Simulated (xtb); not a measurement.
## Run report: C4H3Ga, calculation of the molecule and its ions

C4H3Ga, SMILES C#[C][GaH][C]#C, computed with GFN2-xTB (xtb 6.7.1).

The geometry was optimised with GFN2-xTB.

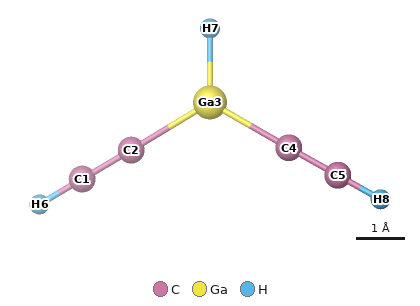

*The input geometry (ball-and-stick view, seen at a tilt; atoms are numbered from 1 in the order of the input). Sticks mark near contacts.*

## The input (input.xyz)
```
8
C4H3Ga
C      0.47657     1.77472     2.12926
C      0.53605     1.20013     1.06746
Ga     0.64540     0.28600    -0.65726
C     -0.55158    -1.20922    -1.04946
C     -1.28680    -2.13457    -1.30313
H      0.42400     2.27547     3.05714
H      1.68607     0.74978    -1.72022
H     -1.92971    -2.94231    -1.52378
```

## File xtb.inp
```
$chrg 0
$spin 0
$end
```

Run on 1 thread of Intel Xeon @ 2.70GHz, 189 GiB of memory available, shared host.

Launch command:
```bash
xtb input.xyz --acc 100 -I xtb.inp --gfn 2 --vipea > xtb.out
```

## The program's output
```
* xtb version 6.7.1
   ID    Z sym.   atoms
    1    6 C      1, 2, 4, 5
    2   31 Ga     3
    3    1 H      6-8

           -------------------------------------------------
          |                Calculation Setup                |
           -------------------------------------------------

          program call               : xtb input.xyz --acc 100 -I xtb.inp --gfn 2 --vipea
          coordinate file            : input.xyz
          omp threads                :                     1

           -------------------------------------------------
          |                 G F N 2 - x T B                 |
           -------------------------------------------------

      * Hamiltonian:
        H0-scaling (s, p, d)           1.850000    2.230000    2.230000
        zeta-weighting                 0.500000
      * Dispersion:
        s8                             2.700000
        a1                             0.520000
        a2                             5.000000
        s9                             5.000000
      * Repulsion:
        kExp                           1.500000    1.000000
        rExp                           1.000000
      * Coulomb:
        alpha                          2.000000
        third order                    shell-resolved
        anisotropic                    true
        a3                             3.000000
        a5                             4.000000
        cn-shift                       1.200000
        cn-exp                         4.000000
        max-rad                        5.000000

          ...................................................
          :                      SETUP                      :
          :.................................................:
          :  # basis functions                  29          :
          :  # atomic orbitals                  28          :
          :  # shells                           14          :
          :  # electrons                        22          :
          :  max. iterations                   250          :
          :  Hamiltonian                  GFN2-xTB          :
          :  restarted?                      false          :
          :  GBSA solvation                  false          :
          :  PC potential                    false          :
          :  electronic temp.          300.0000000     K    :
          :  accuracy                  100.0000000          :
          :  -> integral cutoff          0.2000000E+02      :
          :  -> integral neglect         0.1000000E-05      :
          :  -> SCF convergence          0.1000000E-03 Eh   :
          :  -> wf. convergence          0.1000000E-01 e    :
          :  Broyden damping             0.4000000          :
          :  net charge                          0          :
          :  unpaired electrons                  0          :
          ...................................................

 iter      E             dE          RMSdq      gap      omega  full diag
   1    -11.3416070 -0.113416E+02  0.198E+01    4.89       0.0  T
   2    -11.3474042 -0.579722E-02  0.107E+01    5.18       1.0  T
   3    -11.0720108  0.275393E+00  0.664E+00    5.04       1.0  T
   4    -11.3641873 -0.292176E+00  0.116E+00    5.12       1.0  T
   5    -11.3709217 -0.673446E-02  0.203E-01    5.22       1.0  T
   6    -11.3710375 -0.115727E-03  0.759E-02    5.23       1.0  T
   7    -11.3710404 -0.296565E-05  0.175E-02    5.22       2.0  T
   8    -11.3710420 -0.151134E-05  0.674E-03    5.22       5.2  T

   *** convergence criteria satisfied after 8 iterations ***

         #    Occupation            Energy/Eh            Energy/eV
      -------------------------------------------------------------
         1        2.0000           -0.6148204             -16.7301
       ...           ...                  ...                  ...
         5        2.0000           -0.5128891             -13.9564
         6        2.0000           -0.4339257             -11.8077
         7        2.0000           -0.4305504             -11.7159
         8        2.0000           -0.4304624             -11.7135
         9        2.0000           -0.4293910             -11.6843
        10        2.0000           -0.4248939             -11.5620
        11        2.0000           -0.4231474             -11.5144 (HOMO)
        12                         -0.2311848              -6.2909 (LUMO)
        13                         -0.2264288              -6.1614
        14                         -0.2071881              -5.6379
        15                         -0.1887421              -5.1359
        16                         -0.1877361              -5.1086
       ...                                ...                  ...
        28                          1.2612585              34.3206
      -------------------------------------------------------------
                  HL-Gap            0.1919627 Eh            5.2236 eV
             Fermi-level           -0.3271661 Eh           -8.9026 eV

 SCC (total)                   0 d,  0 h,  0 min,  0.006 sec
 SCC setup                      ...        0 min,  0.000 sec (  2.534%)
 Dispersion                     ...        0 min,  0.000 sec (  1.019%)
 classical contributions        ...        0 min,  0.000 sec (  0.353%)
 integral evaluation            ...        0 min,  0.001 sec ( 16.841%)
 iterations                     ...        0 min,  0.003 sec ( 46.885%)
 molecular gradient             ...        0 min,  0.002 sec ( 29.733%)
 printout                       ...        0 min,  0.000 sec (  2.456%)

         :::::::::::::::::::::::::::::::::::::::::::::::::::::
         ::                     SUMMARY                     ::
         :::::::::::::::::::::::::::::::::::::::::::::::::::::
         :: total energy             -11.096530323031 Eh    ::
         :: gradient norm              0.000085831046 Eh/a0 ::
         :: HOMO-LUMO gap              5.223570249966 eV    ::
         ::.................................................::
         :: SCC energy               -11.371045108898 Eh    ::
         :: -> isotropic ES            0.014829047382 Eh    ::
         :: -> anisotropic ES          0.000828045267 Eh    ::
         :: -> anisotropic XC          0.015232038818 Eh    ::
         :: -> dispersion             -0.004291086293 Eh    ::
         :: repulsion energy           0.274514785867 Eh    ::
         :: add. restraining           0.000000000000 Eh    ::
         :: total charge               0.000000000000 e     ::
         :::::::::::::::::::::::::::::::::::::::::::::::::::::

           -------------------------------------------------
          |        vertical delta SCC IP calculation        |
           -------------------------------------------------

 iter      E             dE          RMSdq      gap      omega  full diag
   1    -10.8305272 -0.108305E+02  0.279E+00    5.22       0.0  T
   2    -10.8307050 -0.177791E-03  0.263E+00    5.39       1.0  T
   3    -10.8255198  0.518521E-02  0.187E+00    5.39       1.0  T
   4    -10.8316432 -0.612339E-02  0.220E+00    5.37       1.0  T
   5    -10.8332334 -0.159019E-02  0.126E+00    5.42       1.0  T
   6    -10.8178750  0.153584E-01  0.148E+00    5.42       1.0  T
   7    -10.8408537 -0.229787E-01  0.808E-01    5.48       1.0  T
   8    -10.8418591 -0.100543E-02  0.543E-01    5.48       1.0  T
   9    -10.8414770  0.382124E-03  0.464E-01    5.48       1.0  T
  10    -10.8432477 -0.177071E-02  0.218E-01    5.49       1.0  T
  11    -10.8430895  0.158161E-03  0.292E-01    5.49       1.0  T
  12    -10.8432987 -0.209197E-03  0.217E-01    5.49       1.0  T
  13    -10.8435072 -0.208439E-03  0.487E-02    5.49       1.0  T
  14    -10.8435197 -0.125345E-04  0.326E-02    5.49       1.1  T
  15    -10.8435215 -0.176966E-05  0.885E-03    5.49       4.0  T
     SCC iter.                  ...        0 min,  0.004 sec
     gradient                   ...        0 min,  0.001 sec
------------------------------------------------------------------------
empirical IP shift (eV):    4.8455
delta SCC IP (eV):    9.5091
------------------------------------------------------------------------
           -------------------------------------------------
          |        vertical delta SCC EA calculation        |
           -------------------------------------------------

 iter      E             dE          RMSdq      gap      omega  full diag
   1    -11.4490794 -0.114491E+02  0.881E+00    0.03       0.0  T
   2    -11.4527158 -0.363637E-02  0.402E+00    0.30       1.0  T
   3    -11.3921060  0.606098E-01  0.763E+00    0.10       1.0  T
   4    -11.5196717 -0.127566E+00  0.263E+00    0.45       1.0  T
   5    -11.5176414  0.203034E-02  0.214E+00    0.63       1.0  T
   6    -11.5420562 -0.244148E-01  0.180E+00    1.26       1.0  T
   7    -11.5254308  0.166254E-01  0.210E+00    0.44       1.0  T
   8    -11.5604385 -0.350078E-01  0.211E+00    1.80       1.0  T
   9    -13.4569708 -0.189653E+01  0.900E+00    5.12       1.0  T
  10    -12.1314594  0.132551E+01  0.608E+00    4.63       1.0  T
  11    -12.1313401  0.119297E-03  0.608E+00    4.63       1.0  T
  12    -11.6912965  0.440044E+00  0.303E+00    3.53       1.0  T
  13    -11.6782448  0.130516E-01  0.290E+00    3.44       1.0  T
  14    -11.9020852 -0.223840E+00  0.498E+00    4.29       1.0  T
  15    -13.3721228 -0.147004E+01  0.107E+01    5.01       1.0  T
  16    -13.2032916  0.168831E+00  0.104E+01    5.00       1.0  T
  17    -12.9848751  0.218416E+00  0.976E+00    4.99       1.0  T
  18    -11.5349557  0.144992E+01  0.337E+00    1.20       1.0  T
  19    -11.5098895  0.250663E-01  0.332E+00    0.15       1.0  T
  20    -11.4951383  0.147512E-01  0.374E+00    0.06       1.0  T
  21    -11.4934045  0.173383E-02  0.393E+00    0.06       1.0  T
  22    -11.4943831 -0.978658E-03  0.387E+00    0.06       1.0  T
  23    -11.5094299 -0.150468E-01  0.290E+00    0.10       1.0  T
  24    -11.5102798 -0.849874E-03  0.278E+00    0.10       1.0  T
  25    -11.5041948  0.608503E-02  0.430E+00    0.11       1.0  T
  26    -11.5065031 -0.230828E-02  0.451E+00    0.13       1.0  T
  27    -11.5014884  0.501470E-02  0.408E+00    0.08       1.0  T
  28    -11.4990694  0.241897E-02  0.380E+00    0.06       1.0  T
  29    -11.5007747 -0.170532E-02  0.351E+00    0.06       1.0  T
  30    -11.5049176 -0.414283E-02  0.302E+00    0.06       1.0  T
  31    -11.5096845 -0.476691E-02  0.267E+00    0.08       1.0  T
  32    -11.5136869 -0.400242E-02  0.254E+00    0.11       1.0  T
  33    -11.5159967 -0.230983E-02  0.250E+00    0.13       1.0  T
  34    -11.5169755 -0.978803E-03  0.249E+00    0.14       1.0  T
  35    -11.5173308 -0.355322E-03  0.248E+00    0.15       1.0  T
  36    -11.5176715 -0.340708E-03  0.248E+00    0.15       1.0  T
  37    -11.5187383 -0.106673E-02  0.245E+00    0.17       1.0  T
  38    -11.5231988 -0.446053E-02  0.217E+00    0.30       1.0  T
  39    -11.5332734 -0.100746E-01  0.188E+00    0.76       1.0  T
  40    -11.5467017 -0.134283E-01  0.193E+00    1.29       1.0  T
  41    -11.5432037  0.349796E-02  0.191E+00    1.16       1.0  T
  42    -11.5338629  0.934081E-02  0.191E+00    0.78       1.0  T
  43    -11.5260040  0.785889E-02  0.218E+00    0.44       1.0  T
  44    -11.5249408  0.106324E-02  0.224E+00    0.39       1.0  T
  45    -11.5277747 -0.283391E-02  0.211E+00    0.52       1.0  T
  46    -11.5369826 -0.920793E-02  0.191E+00    0.91       1.0  T
  47    -11.5745759 -0.375933E-01  0.203E+00    2.13       1.0  T
  48    -11.6774650 -0.102889E+00  0.311E+00    3.46       1.0  T
  49    -12.4564502 -0.778985E+00  0.844E+00    4.81       1.0  T
  50    -15.4382818 -0.298183E+01  0.108E+01    5.20       1.0  T
  51    -15.4578694 -0.195875E-01  0.108E+01    5.19       1.0  T
  52    -15.3668744  0.909950E-01  0.108E+01    5.18       1.0  T
  53    -16.3092443 -0.942370E+00  0.955E+00    5.47       1.0  T
  54    -16.1688959  0.140348E+00  0.102E+01    5.37       1.0  T
  55    -16.1840213 -0.151254E-01  0.936E+00    5.45       1.0  T
  56    -16.2815620 -0.975408E-01  0.900E+00    5.50       1.0  T
  57    -16.2700656  0.114964E-01  0.898E+00    5.50       1.0  T
  58    -16.2518008  0.182648E-01  0.909E+00    5.48       1.0  T
  59    -16.2625481 -0.107473E-01  0.930E+00    5.46       1.0  T
  60    -16.2367979  0.257502E-01  0.963E+00    5.42       1.0  T
  61    -16.2322677  0.453022E-02  0.987E+00    5.40       1.0  T
  62    -16.2305211  0.174662E-02  0.992E+00    5.40       1.0  T
  63    -16.2398947 -0.937369E-02  0.971E+00    5.41       1.0  T
  64    -16.2511850 -0.112902E-01  0.939E+00    5.43       1.0  T
  65    -16.2412729  0.991209E-02  0.908E+00    5.44       1.0  T
  66    -16.1993385  0.419344E-01  0.868E+00    5.43       1.0  T
  67    -16.1754097  0.239289E-01  0.822E+00    5.43       1.0  T
  68    -16.1750698  0.339914E-03  0.790E+00    5.44       1.0  T
  69    -16.2175315 -0.424618E-01  0.753E+00    5.46       1.0  T
  70    -16.3479406 -0.130409E+00  0.661E+00    5.52       1.0  T
  71    -16.4294934 -0.815527E-01  0.591E+00    5.55       1.0  T
  72    -16.4362033 -0.670997E-02  0.604E+00    5.54       1.0  T
  73    -16.4305177  0.568565E-02  0.604E+00    5.55       1.0  T
  74    -16.4717599 -0.412422E-01  0.497E+00    5.61       1.0  T
  75    -16.5112032 -0.394433E-01  0.406E+00    5.64       1.0  T
  76    -16.5233227 -0.121194E-01  0.370E+00    5.65       1.0  T
  77    -16.5312125 -0.788980E-02  0.321E+00    5.67       1.0  T
  78    -16.5399903 -0.877784E-02  0.245E+00    5.70       1.0  T
  79    -16.5454095 -0.541915E-02  0.187E+00    5.72       1.0  T
  80    -16.5474949 -0.208539E-02  0.156E+00    5.73       1.0  T
  81    -16.5485095 -0.101468E-02  0.128E+00    5.74       1.0  T
  82    -16.5493843 -0.874792E-03  0.803E-01    5.77       1.0  T
  83    -16.5498622 -0.477880E-03  0.370E-01    5.79       1.0  T
  84    -16.5499829 -0.120656E-03  0.199E-01    5.80       1.0  T
  85    -16.5499759  0.697043E-05  0.226E-01    5.81       1.0  T
  86    -16.5500049 -0.290419E-04  0.274E-01    5.82       1.0  T
  87    -16.5500312 -0.262801E-04  0.283E-01    5.82       1.0  T
  88    -16.5500528 -0.215513E-04  0.195E-01    5.82       1.0  T
  89    -16.5500539 -0.117562E-05  0.153E-01    5.82       1.0  T
  90    -16.5500576 -0.363654E-05  0.990E-02    5.81       1.0  T
  91    -16.5500565  0.110894E-05  0.805E-02    5.81       1.0  T
     SCC iter.                  ...        0 min,  0.025 sec
     gradient                   ...        0 min,  0.002 sec
------------------------------------------------------------------------
empirical EA shift (eV):    4.8455
delta SCC EA (eV):  136.0827
------------------------------------------------------------------------
           -------------------------------------------------
          |                Property Printout                |
           -------------------------------------------------

    * Orbital Energies and Occupations

         #    Occupation            Energy/Eh            Energy/eV
      -------------------------------------------------------------
         1        2.0000           -4.6326944            -126.0620
         2        2.0000           -4.4549884            -121.2264
         3        2.0000           -4.0985025            -111.5259
         4        2.0000           -0.6503049             -17.6957
         5        2.0000           -0.6389694             -17.3872
         6        2.0000           -0.5540031             -15.0752
         7        2.0000           -0.5404959             -14.7076
         8        2.0000           -0.4859609             -13.2237
         9        2.0000           -0.4829333             -13.1413
        10        2.0000           -0.4825378             -13.1305
        11        1.9990           -0.4700665             -12.7912
        12        1.0010           -0.4569386             -12.4339 (HOMO)
        13                         -0.2432982              -6.6205 (LUMO)
        14                         -0.2405612              -6.5460
        15                         -0.2312969              -6.2939
        16                         -0.1885680              -5.1312
        17                         -0.1134720              -3.0877
        18                         -0.0303608              -0.8262
        19                          0.1398114               3.8045
        20                          0.1541015               4.1933
        21                          0.1843653               5.0168
        22                          0.2318591               6.3092
        23                          0.3216430               8.7524
       ...                                ...                  ...
        28                          1.5410482              41.9341
      -------------------------------------------------------------
                  HL-Gap            0.2136404 Eh            5.8135 eV
             Fermi-level           -0.4068105 Eh          -11.0699 eV

     #   Z          covCN         q      C6AA      α(0)
     1   6 C        1.910     0.025    30.451     8.912
     2   6 C        1.847     0.993    14.545     6.161
     3  31 Ga       2.640    -4.498   397.281    44.699
     4   6 C        1.847     0.993    14.545     6.161
     5   6 C        1.910     0.025    30.451     8.912
     6   1 H        0.928     0.233     0.945     1.520
     7   1 H        0.903     0.994     0.083     0.450
     8   1 H        0.928     0.233     0.945     1.520

 Mol. C6AA /au·bohr⁶  :       1632.985495
 Mol. C8AA /au·bohr⁸  :     100205.305140
 Mol. α(0) /au        :         78.333790

Wiberg/Mayer (AO) data.
largest (>0.10) Wiberg bond orders for each atom

 ---------------------------------------------------------------------------
     #   Z sym  total        # sym  WBO       # sym  WBO       # sym  WBO
 ---------------------------------------------------------------------------
     1   6 C    3.660 --     2 C    2.588     6 H    0.922     4 C    0.149
     2   6 C    3.420 --     1 C    2.588     4 C    0.577     7 H    0.258
                             5 C    0.149
     3  31 Ga  -0.928
     4   6 C    3.419 --     5 C    2.588     2 C    0.577     7 H    0.258
                             1 C    0.149
     5   6 C    3.660 --     4 C    2.588     8 H    0.922     2 C    0.149
     6   1 H    0.943 --     1 C    0.922
     7   1 H    0.013 --     2 C    0.258     4 C    0.258
     8   1 H    0.943 --     5 C    0.922
 ---------------------------------------------------------------------------

Topologies differ in total number of bonds
Writing topology from bond orders to xtbtopo.mol

molecular dipole:
                 x           y           z       tot (Debye)
 q only:       -3.050      -1.351       3.104
   full:       -2.757      -1.221       2.806      10.470
molecular quadrupole (traceless):
                xx          xy          yy          xz          yz          zz
 q only:      -13.576      18.042       7.839       6.559      26.412       5.737
  q+dip:      -11.581      15.551       6.610       5.413      22.545       4.971
   full:      -11.058      14.294       6.592       5.801      21.490       4.466

           -------------------------------------------------
          | TOTAL ENERGY              -16.275544835093 Eh   |
          | GRADIENT NORM               1.094697672892 Eh/α |
          | HOMO-LUMO GAP               5.813452114647 eV   |
           -------------------------------------------------

------------------------------------------------------------------------
------------------------------------------------------------------------
 total:
 *  cpu-time:     0 d,  0 h,  0 min,  0.050 sec
 * ratio c/w:     0.958 speedup
 SCF:
 *  cpu-time:     0 d,  0 h,  0 min,  0.038 sec
 * ratio c/w:     0.956 speedup
```

## Standard error
```
normal termination of xtb
```

## Summary

| quantity | value |
| --- | --- |
| outcome | converged |
| electrons treated | 22 |
| total energy | −11.096530 hartree |
| dispersion energy | −0.004291 hartree |
| basis functions | 29 |
| peak memory | 0.071 GiB |

## Notes

Settings chosen away from the usual ones: method = gfn2-xtb; task = vipea; x = {"accuracy": 100}; geo = {"prev": "A"}. These settings are looser than, or depart from, a standard set-up, so the numbers are not reference values for this system. The record of the run, not the program, notes: charge collapse: unphysical solution.
